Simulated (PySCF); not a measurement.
# C4H10Si: electronic excitations at several levels of theory

Aim: compute the electronic excitations of C4H10Si (`C1CC[SiH2]C1`) at several levels, and see how far they spread and what each costs.

The runs use PySCF 2.14.0, with density-fitted response routines of our own; the level of theory stands in each step. All values are computed, except where a source is named. Atoms are numbered from 0 throughout.

### 1 The molecule as given

15 atoms, charge 0, multiplicity 1; geometry from: GFN2-xTB. The atoms were then displaced at random by about 0.01 Å, so the start is not that level's minimum.

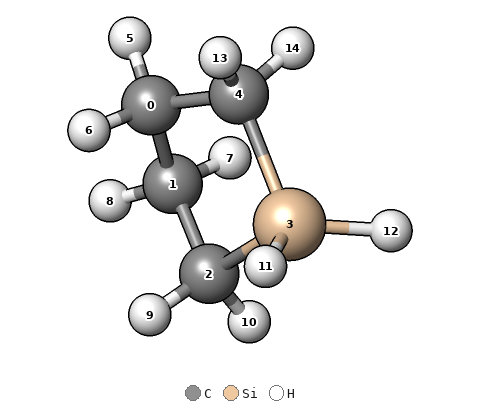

As it starts; carbon grey, silicon light orange, hydrogen white, atoms numbered.

### 2 Optimising the geometry at PBE0-D3(BJ)/def2-SVP

What the job is given:

```
{"job": {"xc": "PBE0", "basis": "def2-SVP", "d3": "d3bj", "grid": 1, "shake": 0.01, "kind": "geom"}, "charge": 0, "multiplicity": 1}
C     -0.936210    -0.876890    -0.224860
C     -1.141460     0.602800     0.179460
C      0.083970     1.379180    -0.281750
Si     1.587810     0.184180     0.025650
C      0.405500    -1.327680     0.270400
H     -1.769710    -1.467440     0.159400
H     -0.970600    -0.921490    -1.319060
H     -1.203400     0.666960     1.264760
H     -2.051870     1.032380    -0.225050
H      0.014500     1.615240    -1.324380
H      0.177220     2.327090     0.263430
H      2.444900     0.055650    -1.126140
H      2.305040     0.518530     1.218010
H      0.708900    -2.222980    -0.227460
H      0.330070    -1.582900     1.340340
```

The run is started by

```
$ OMP_NUM_THREADS=1 python probes_run.py task.json out
```

This one command runs all jobs of the session in turn.

Standard output:

```text
step   0  E = -447.42580747  max force = 0.051493
step   1  E = -447.43356989  max force = 0.004522
step   2  E = -447.43373508  max force = 0.000942
step   3  E = -447.43375025  max force = 0.000447
step   4  E = -447.43375506  max force = 0.000434
optimisation converged
```

Wall time 26 s (1 thread of Arm Neoverse V1, shared host); peak memory 0.51 GiB.

Along the way:

```
step  energy from step 0 (eV)  largest force component (eV/Å)
   0                   0.0000                          2.6479
   1                  -0.2112                          0.2325
   2                  -0.2157                          0.0484
   3                  -0.2161                          0.0230
   4                  -0.2163                          0.0223
```

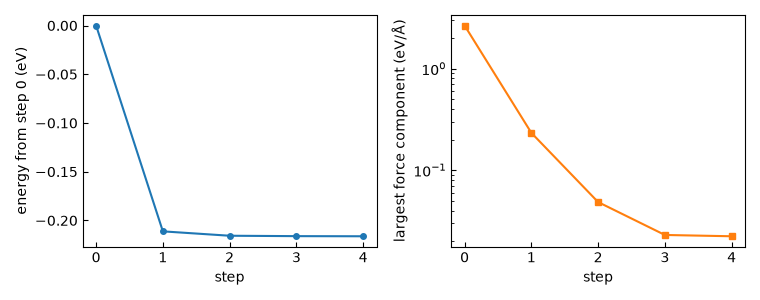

Energy and largest force along the relaxation.

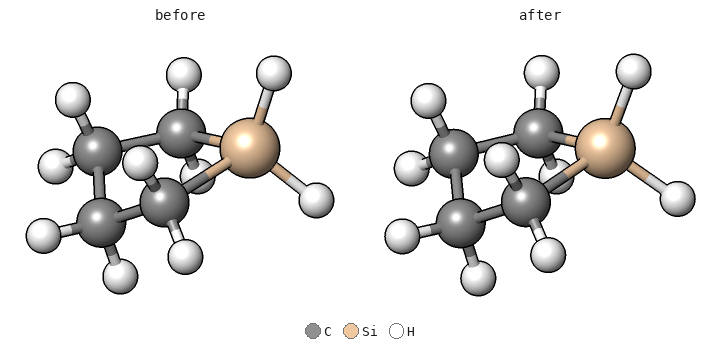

The geometry before (left) and after (right).

Close pairs (by a distance rule), those that changed most:

```
   bond  before (Å)  after (Å)  change (Å)
Si3–H12       1.431      1.497      +0.066
Si3–H11       1.441      1.497      +0.055
 C2–Si3       1.945      1.901      -0.044
  C0–C4       1.500      1.538      +0.038
 Si3–C4       1.935      1.902      -0.033
  C2–H9       1.071      1.103      +0.032
 C4–H13       1.068      1.100      +0.032
  C1–H8       1.085      1.102      +0.018
```

The next job starts from the end point, and lists it.

```
                         at the end point                value
  point group (found at 0.08 Å tolerance)                   C2
rotational constants (GHz, main isotopes)  5.470, 4.117, 2.651
                        dipole moment (D)                 0.70
```

### 3 TDDFT and polarisability: HF/def2-SVPD

What the job is given:

```
{"job": {"kind": "uv", "xc": "HF", "basis": "def2-SVPD", "ip": true}, "charge": 0, "multiplicity": 1}
C     -0.632111    -0.854299    -0.295984
C     -0.777371     0.618082     0.101103
C      0.481270     1.376664    -0.351328
Si     1.879172     0.126650    -0.038426
C      0.729112    -1.369414     0.200329
H     -1.468844    -1.460097     0.089167
H     -0.673903    -0.930664    -1.397416
H     -0.871395     0.683579     1.200025
H     -1.697676     1.058829    -0.316142
H      0.429869     1.592854    -1.431772
H      0.609026     2.340755     0.163181
H      2.817721    -0.008423    -1.196663
H      2.695252     0.431327     1.178850
H      1.055204    -2.283457    -0.317427
H      0.679055    -1.610324     1.275924
```

With the program's defaults for keys left out, this is: TDDFT HF/def2-SVPD, vertical, gas phase, core orbitals frozen in the response.

Standard output:

```text
final grid: 110480 points
cycle   1  E = -445.9779332010  dE =  7.126e-01  |g| = 3.611e-01  |ddm| = 4.395e+00
cycle   2  E = -446.0299066736  dE = -5.197e-02  |g| = 1.039e-01  |ddm| = 7.373e-01
cycle   3  E = -446.0341265161  dE = -4.220e-03  |g| = 4.083e-02  |ddm| = 3.274e-01
cycle   4  E = -446.0346422659  dE = -5.157e-04  |g| = 5.571e-03  |ddm| = 8.140e-02
cycle   5  E = -446.0346583706  dE = -1.610e-05  |g| = 1.252e-03  |ddm| = 2.155e-02
cycle   6  E = -446.0346596103  dE = -1.240e-06  |g| = 3.938e-04  |ddm| = 5.621e-03
cycle   7  E = -446.0346596978  dE = -8.758e-08  |g| = 1.256e-04  |ddm| = 1.141e-03
cycle   8  E = -446.0346597078  dE = -9.913e-09  |g| = 1.763e-05  |ddm| = 4.165e-04
cycle   9  E = -446.0346597080  dE = -2.485e-10  |g| = 4.043e-06  |ddm| = 9.423e-05
converged SCF energy = -446.0346597080

Static polarisability (au): isotropic 68.761, principal 62.029 68.956 75.299

Singlet excitations
state   eV       nm        f      main configurations
  1   8.7654    141.4   0.02519   H->L 0.67, H->L+4 0.10, H->L+2 0.08
  2   9.0021    137.7   0.06703   H->L+1 0.74, H-1->L 0.09
  3   9.2445    134.1   0.07948   H-1->L+1 0.51, H->L+5 0.11, H->L+2 0.09
  4   9.3254    133.0   0.06331   H->L+6 0.27, H-2->L+1 0.16, H-1->L 0.09
  5   9.4305    131.5   0.04366   H-1->L 0.37, H-2->L+1 0.12, H->L+7 0.12
  6   9.6098    129.0   0.00022   H-2->L+1 0.32, H->L+6 0.18, H->L+7 0.17
  7   9.6896    128.0   0.04577   H-2->L 0.38, H-2->L+4 0.18, H-2->L+5 0.11
  8   9.8464    125.9   0.13466   H-2->L+2 0.26, H-2->L 0.26, H-1->L+7 0.12
  9  10.0281    123.6   0.13176   H->L+2 0.53, H->L 0.11
 10  10.0437    123.4   0.00896   H-3->L 0.46, H-3->L+2 0.17

Triplet excitations (Tamm-Dancoff, eV): 8.1279 8.3378 8.5611 8.5950
Vertical ionisation energy (delta-SCF) = 9.6642 eV
```

Wall time 18 s (1 thread of Arm Neoverse V1, shared host); peak memory 0.72 GiB.

The orbitals next to the gap, with their largest atomic shares:

```
orbital      eV                         atoms
 HOMO−3  -12.59     C1 21 %, C0 20 %, H7 13 %
 HOMO−2  -12.26  Si3 33 %, H11 21 %, H12 21 %
 HOMO−1  -11.70    Si3 25 %, C2 13 %, C4 13 %
   HOMO  -11.05    C4 25 %, C2 25 %, Si3 22 %
   LUMO    2.58      Si3 35 %, C0 7 %, C1 7 %
 LUMO+1    3.09    Si3 18 %, C2 13 %, C4 13 %
 LUMO+2    3.20      Si3 35 %, C0 8 %, C1 8 %
```

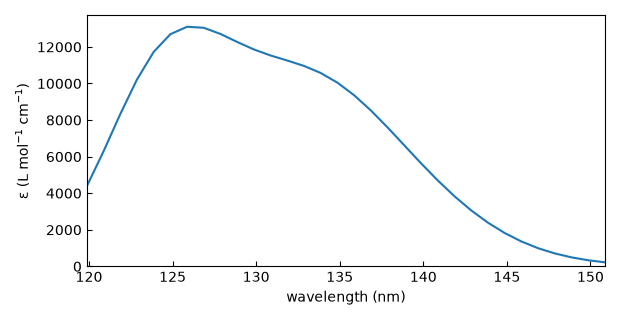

Absorption spectrum: each of the 10 states is a Gaussian band of 0.4 eV half-width at 1/e. Beyond the last state computed it falls off for lack of states.

Ground-state properties from the same run:

```
           property  computed
  dipole moment (D)      0.62
polarisability (Å³)     10.19
 HOMO–LUMO gap (eV)     13.63
      −ε(HOMO) (eV)     11.05
```

### 4 Ultraviolet spectrum: LDA/def2-SVPD

The job, as its differences from that of step 3:

```diff
@@ -1,2 +1,2 @@
-{"job": {"kind": "uv", "xc": "HF", "basis": "def2-SVPD", "ip": true}, "charge": 0, "multiplicity": 1}
+{"job": {"kind": "uv", "xc": "LDA", "basis": "def2-SVPD", "ip": true}, "charge": 0, "multiplicity": 1}
 C     -0.632111    -0.854299    -0.295984
```

Level: TDDFT LDA/def2-SVPD, vertical, gas phase, core orbitals frozen in the response.

Standard output:

```text
coarse grid: 12168 points
cycle   1  E = -444.8954604668  dE =  1.421e-01  |g| = 6.208e-01  |ddm| = 5.063e+00
cycle   2  E = -444.6119388393  dE =  2.835e-01  |g| = 1.178e+00  |ddm| = 1.955e+00
cycle   3  E = -445.0034666950  dE = -3.915e-01  |g| = 8.079e-02  |ddm| = 1.395e+00
cycle   4  E = -445.0055529244  dE = -2.086e-03  |g| = 1.955e-02  |ddm| = 2.730e-01
cycle   5  E = -445.0056400768  dE = -8.715e-05  |g| = 9.951e-03  |ddm| = 5.735e-02
cycle   6  E = -445.0056665817  dE = -2.650e-05  |g| = 1.496e-03  |ddm| = 1.444e-02
cycle   7  E = -445.0056671061  dE = -5.244e-07  |g| = 4.928e-04  |ddm| = 3.342e-03
final grid: 110480 points
cycle   8  E = -445.0864796202  dE = -4.703e-05  |g| = 2.888e-03  |ddm| = 1.148e-01
cycle   9  E = -445.0864748737  dE =  4.747e-06  |g| = 5.064e-03  |ddm| = 1.031e-02
cycle  10  E = -445.0864817875  dE = -6.914e-06  |g| = 3.304e-04  |ddm| = 6.042e-03
cycle  11  E = -445.0864818148  dE = -2.724e-08  |g| = 1.536e-04  |ddm| = 9.068e-04
cycle  12  E = -445.0864818214  dE = -6.650e-09  |g| = 3.919e-05  |ddm| = 3.012e-04
cycle  13  E = -445.0864818218  dE = -3.952e-10  |g| = 9.384e-06  |ddm| = 6.777e-05
converged SCF energy = -445.0864818218

Static polarisability (au): isotropic 77.675, principal 68.511 77.873 86.642

Singlet excitations
state   eV       nm        f      main configurations
  1   6.6995    185.1   0.00298   H->L 0.98
  2   7.0148    176.7   0.03229   H-1->L 0.97
  3   7.1519    173.4   0.04710   H->L+1 0.89
  4   7.3123    169.6   0.01910   H-2->L 0.82, H-1->L+1 0.15
  5   7.3611    168.4   0.05534   H-1->L+1 0.78, H-2->L 0.15
  6   7.4840    165.7   0.00273   H-3->L 0.77, H->L+2 0.17
  7   7.5420    164.4   0.00753   H->L+2 0.55, H-3->L 0.21, H-2->L+1 0.19
  8   7.6233    162.6   0.00052   H-2->L+1 0.74, H->L+2 0.25
  9   7.6959    161.1   0.00547   H-3->L+1 0.99
 10   7.7963    159.0   0.03378   H->L+3 0.81, H->L+4 0.14

Triplet excitations (Tamm-Dancoff, eV): 6.5526 6.6476 6.8707 7.0381
Vertical ionisation energy (delta-SCF) = 9.8875 eV
```

Wall time 87 s (1 thread of Arm Neoverse V1, shared host); peak memory 0.53 GiB.

Key values: HOMO -6.96 eV, LUMO -0.32 eV; lowest singlet 6.70 eV.

### 5 Excited states and response: PBE/def2-SVPD

The job, as its differences from that of step 4:

```diff
@@ -1,2 +1,2 @@
-{"job": {"kind": "uv", "xc": "LDA", "basis": "def2-SVPD", "ip": true}, "charge": 0, "multiplicity": 1}
+{"job": {"kind": "uv", "xc": "PBE", "basis": "def2-SVPD", "ip": true}, "charge": 0, "multiplicity": 1}
 C     -0.632111    -0.854299    -0.295984
```

Method: TDDFT PBE/def2-SVPD, vertical, gas phase, core orbitals frozen in the response.

Standard output:

```text
coarse grid: 12168 points
cycle   1  E = -447.1875210383  dE =  1.339e-01  |g| = 5.814e-01  |ddm| = 5.003e+00
cycle   2  E = -446.9623621768  dE =  2.252e-01  |g| = 1.063e+00  |ddm| = 1.828e+00
cycle   3  E = -447.2834743906  dE = -3.211e-01  |g| = 7.997e-02  |ddm| = 1.263e+00
cycle   4  E = -447.2854731937  dE = -1.999e-03  |g| = 1.860e-02  |ddm| = 2.618e-01
cycle   5  E = -447.2855462352  dE = -7.304e-05  |g| = 9.695e-03  |ddm| = 4.707e-02
cycle   6  E = -447.2855724148  dE = -2.618e-05  |g| = 1.561e-03  |ddm| = 1.509e-02
cycle   7  E = -447.2855730134  dE = -5.986e-07  |g| = 4.600e-04  |ddm| = 3.502e-03
final grid: 110480 points
cycle   8  E = -447.3662158070  dE = -2.404e-05  |g| = 1.203e-02  |ddm| = 1.190e-01
cycle   9  E = -447.3661237316  dE =  9.208e-05  |g| = 2.184e-02  |ddm| = 3.527e-02
cycle  10  E = -447.3662545624  dE = -1.308e-04  |g| = 8.180e-04  |ddm| = 2.487e-02
cycle  11  E = -447.3662547739  dE = -2.115e-07  |g| = 1.346e-04  |ddm| = 2.538e-03
cycle  12  E = -447.3662547782  dE = -4.271e-09  |g| = 5.519e-05  |ddm| = 2.988e-04
cycle  13  E = -447.3662547790  dE = -7.944e-10  |g| = 1.133e-05  |ddm| = 9.357e-05
converged SCF energy = -447.3662547790

Static polarisability (au): isotropic 76.230, principal 67.192 76.496 85.003

Singlet excitations
state   eV       nm        f      main configurations
  1   6.7211    184.5   0.00349   H->L 0.99
  2   7.0863    175.0   0.03893   H-1->L 0.96
  3   7.1758    172.8   0.04425   H->L+1 0.90
  4   7.4253    167.0   0.04003   H-1->L+1 0.76, H-2->L 0.18
  5   7.4564    166.3   0.02228   H-2->L 0.79, H-1->L+1 0.16
  6   7.5620    164.0   0.00991   H->L+2 0.85
  7   7.6332    162.4   0.00039   H-3->L 0.91
  8   7.7570    159.8   0.00047   H-2->L+1 0.93
  9   7.7646    159.7   0.03035   H->L+3 0.83, H->L+4 0.10
 10   7.8511    157.9   0.00910   H-3->L+1 0.98

Triplet excitations (Tamm-Dancoff, eV): 6.5479 6.6243 6.9070 7.0838
Vertical ionisation energy (delta-SCF) = 9.7627 eV
```

Wall time 1.7 min (1 thread of Arm Neoverse V1, shared host); peak memory 0.66 GiB.

Key values: HOMO -6.85 eV, LUMO -0.19 eV; lowest singlet 6.72 eV.

### 6 Excited states and response: B3LYP/def2-SVPD

The job, as its differences from that of step 5:

```diff
@@ -1,2 +1,2 @@
-{"job": {"kind": "uv", "xc": "PBE", "basis": "def2-SVPD", "ip": true}, "charge": 0, "multiplicity": 1}
+{"job": {"kind": "uv", "xc": "B3LYP", "basis": "def2-SVPD", "ip": true}, "charge": 0, "multiplicity": 1}
 C     -0.632111    -0.854299    -0.295984
```

Method: TDDFT B3LYP/def2-SVPD, vertical, gas phase, core orbitals frozen in the response.

Standard output:

```text
coarse grid: 12168 points
cycle   1  E = -447.6441739535  dE =  2.166e-01  |g| = 4.514e-01  |ddm| = 5.033e+00
cycle   2  E = -447.5928927402  dE =  5.128e-02  |g| = 6.234e-01  |ddm| = 1.236e+00
cycle   3  E = -447.7004028180  dE = -1.075e-01  |g| = 4.575e-02  |ddm| = 7.170e-01
cycle   4  E = -447.7009642978  dE = -5.615e-04  |g| = 1.279e-02  |ddm| = 1.397e-01
cycle   5  E = -447.7010029573  dE = -3.866e-05  |g| = 4.733e-03  |ddm| = 3.173e-02
cycle   6  E = -447.7010091343  dE = -6.177e-06  |g| = 8.353e-04  |ddm| = 8.036e-03
final grid: 110480 points
cycle   7  E = -447.7701850978  dE = -3.285e-05  |g| = 4.466e-03  |ddm| = 9.529e-02
cycle   8  E = -447.7701795121  dE =  5.586e-06  |g| = 6.384e-03  |ddm| = 1.272e-02
cycle   9  E = -447.7701905566  dE = -1.104e-05  |g| = 1.958e-04  |ddm| = 7.615e-03
cycle  10  E = -447.7701905683  dE = -1.168e-08  |g| = 8.448e-05  |ddm| = 6.960e-04
cycle  11  E = -447.7701905705  dE = -2.203e-09  |g| = 2.524e-05  |ddm| = 1.969e-04
cycle  12  E = -447.7701905706  dE = -1.605e-10  |g| = 6.088e-06  |ddm| = 5.522e-05
converged SCF energy = -447.7701905706

Static polarisability (au): isotropic 74.015, principal 65.757 74.227 82.060

Singlet excitations
state   eV       nm        f      main configurations
  1   7.1913    172.4   0.00606   H->L 0.98
  2   7.5986    163.2   0.03291   H->L+1 0.82, H-1->L 0.14
  3   7.6685    161.7   0.06772   H-1->L 0.84, H->L+1 0.14
  4   7.9106    156.7   0.05129   H-1->L+1 0.86
  5   8.0154    154.7   0.01025   H->L+3 0.84
  6   8.1138    152.8   0.02189   H-2->L 0.91
  7   8.2386    150.5   0.00019   H-2->L+1 0.79, H-3->L 0.11
  8   8.2627    150.1   0.06091   H->L+2 0.83
  9   8.2864    149.6   0.00021   H-3->L 0.84, H-2->L+1 0.10
 10   8.4234    147.2   0.03695   H->L+4 0.53, H->L+5 0.39

Triplet excitations (Tamm-Dancoff, eV): 7.0037 7.0445 7.4468 7.5463
Vertical ionisation energy (delta-SCF) = 10.0336 eV
```

Wall time 1.9 min (1 thread of Arm Neoverse V1, shared host); peak memory 0.84 GiB.

In short: HOMO -7.87 eV, LUMO 0.26 eV; lowest singlet 7.19 eV.

### 7 TDDFT and polarisability: PBE0/def2-SVPD

The job, as its differences from that of step 6:

```diff
@@ -1,2 +1,2 @@
-{"job": {"kind": "uv", "xc": "B3LYP", "basis": "def2-SVPD", "ip": true}, "charge": 0, "multiplicity": 1}
+{"job": {"kind": "uv", "xc": "PBE0", "basis": "def2-SVPD", "ip": true}, "charge": 0, "multiplicity": 1}
 C     -0.632111    -0.854299    -0.295984
```

Method: TDDFT PBE0/def2-SVPD, vertical, gas phase, core orbitals frozen in the response.

Standard output:

```text
coarse grid: 12168 points
cycle   1  E = -447.3304528928  dE =  2.386e-01  |g| = 3.850e-01  |ddm| = 4.690e+00
cycle   2  E = -447.3053181139  dE =  2.513e-02  |g| = 4.926e-01  |ddm| = 1.036e+00
cycle   3  E = -447.3718250176  dE = -6.651e-02  |g| = 3.326e-02  |ddm| = 5.752e-01
cycle   4  E = -447.3721099260  dE = -2.849e-04  |g| = 1.025e-02  |ddm| = 1.037e-01
cycle   5  E = -447.3721349159  dE = -2.499e-05  |g| = 3.440e-03  |ddm| = 2.646e-02
cycle   6  E = -447.3721381081  dE = -3.192e-06  |g| = 5.602e-04  |ddm| = 5.675e-03
final grid: 110480 points
cycle   7  E = -447.4320402815  dE = -2.312e-05  |g| = 6.897e-03  |ddm| = 8.114e-02
cycle   8  E = -447.4320302005  dE =  1.008e-05  |g| = 9.221e-03  |ddm| = 1.771e-02
cycle   9  E = -447.4320531518  dE = -2.295e-05  |g| = 2.622e-04  |ddm| = 1.080e-02
cycle  10  E = -447.4320531711  dE = -1.923e-08  |g| = 5.195e-05  |ddm| = 9.550e-04
cycle  11  E = -447.4320531717  dE = -6.164e-10  |g| = 2.492e-05  |ddm| = 1.621e-04
converged SCF energy = -447.4320531717

Static polarisability (au): isotropic 73.490, principal 65.177 73.750 81.543

Singlet excitations
state   eV       nm        f      main configurations
  1   7.4155    167.2   0.00712   H->L 0.97
  2   7.7850    159.3   0.04375   H->L+1 0.84, H-1->L 0.11
  3   7.8696    157.5   0.06192   H-1->L 0.86, H->L+1 0.10
  4   8.0703    153.6   0.06121   H-1->L+1 0.87
  5   8.1644    151.9   0.01145   H->L+3 0.76, H-2->L+1 0.13
  6   8.2874    149.6   0.02476   H-2->L 0.88
  7   8.3542    148.4   0.00031   H-2->L+1 0.81, H->L+3 0.13
  8   8.4722    146.3   0.00009   H-3->L 0.94
  9   8.5187    145.5   0.06779   H->L+2 0.84
 10   8.6543    143.3   0.02812   H->L+4 0.85

Triplet excitations (Tamm-Dancoff, eV): 7.1226 7.1827 7.5819 7.6132
Vertical ionisation energy (delta-SCF) = 10.0457 eV
```

Wall time 1.8 min (1 thread of Arm Neoverse V1, shared host); peak memory 0.84 GiB.

In short: HOMO -8.09 eV, LUMO 0.52 eV; lowest singlet 7.42 eV.

### 8 TDDFT and polarisability: BHandHLYP/def2-SVPD

The job, as its differences from that of step 7:

```diff
@@ -1,2 +1,2 @@
-{"job": {"kind": "uv", "xc": "PBE0", "basis": "def2-SVPD", "ip": true}, "charge": 0, "multiplicity": 1}
+{"job": {"kind": "uv", "xc": "BHandHLYP", "basis": "def2-SVPD", "ip": true}, "charge": 0, "multiplicity": 1}
 C     -0.632111    -0.854299    -0.295984
```

Level: TDDFT BHandHLYP/def2-SVPD, vertical, gas phase, core orbitals frozen in the response.

Standard output:

```text
coarse grid: 12168 points
cycle   1  E = -447.5664680049  dE =  3.791e-01  |g| = 3.016e-01  |ddm| = 4.668e+00
cycle   2  E = -447.5804541210  dE = -1.399e-02  |g| = 2.261e-01  |ddm| = 7.823e-01
cycle   3  E = -447.5939600299  dE = -1.351e-02  |g| = 4.620e-02  |ddm| = 3.186e-01
cycle   4  E = -447.5945553345  dE = -5.953e-04  |g| = 8.216e-03  |ddm| = 9.020e-02
cycle   5  E = -447.5945730118  dE = -1.768e-05  |g| = 1.656e-03  |ddm| = 1.976e-02
cycle   6  E = -447.5945737539  dE = -7.421e-07  |g| = 4.792e-04  |ddm| = 3.296e-03
final grid: 110480 points
cycle   7  E = -447.6399343882  dE = -1.562e-05  |g| = 2.179e-03  |ddm| = 5.891e-02
cycle   8  E = -447.6399345224  dE = -1.342e-07  |g| = 2.118e-03  |ddm| = 6.818e-03
cycle   9  E = -447.6399357189  dE = -1.197e-06  |g| = 9.244e-05  |ddm| = 2.757e-03
cycle  10  E = -447.6399357221  dE = -3.141e-09  |g| = 3.087e-05  |ddm| = 4.036e-04
cycle  11  E = -447.6399357224  dE = -2.843e-10  |g| = 9.457e-06  |ddm| = 6.949e-05
converged SCF energy = -447.6399357224

Static polarisability (au): isotropic 71.410, principal 63.840 71.625 78.764

Singlet excitations
state   eV       nm        f      main configurations
  1   7.8571    157.8   0.01181   H->L 0.91
  2   8.1981    151.2   0.04900   H->L+1 0.83, H-1->L 0.11
  3   8.4175    147.3   0.07760   H-1->L 0.74, H->L+1 0.09
  4   8.5026    145.8   0.06276   H-1->L+1 0.73, H->L+2 0.09
  5   8.6109    144.0   0.00559   H->L+3 0.31, H->L+5 0.30, H-2->L+1 0.16
  6   8.8197    140.6   0.00062   H-2->L+1 0.69, H->L+3 0.09, H->L+5 0.08
  7   8.8587    140.0   0.03276   H-2->L 0.70, H-2->L+4 0.10
  8   9.0062    137.7   0.09550   H->L+2 0.76, H-1->L+1 0.08
  9   9.0737    136.6   0.00051   H-3->L 0.80
 10   9.1819    135.0   0.03974   H->L+4 0.65, H-1->L+3 0.10

Triplet excitations (Tamm-Dancoff, eV): 7.5582 7.6099 8.0516 8.0659
Vertical ionisation energy (delta-SCF) = 10.1756 eV
```

Wall time 96 s (1 thread of Arm Neoverse V1, shared host); peak memory 0.84 GiB.

Key values: HOMO -9.24 eV, LUMO 1.07 eV; lowest singlet 7.86 eV.

(Continued in part 2 of 2.)
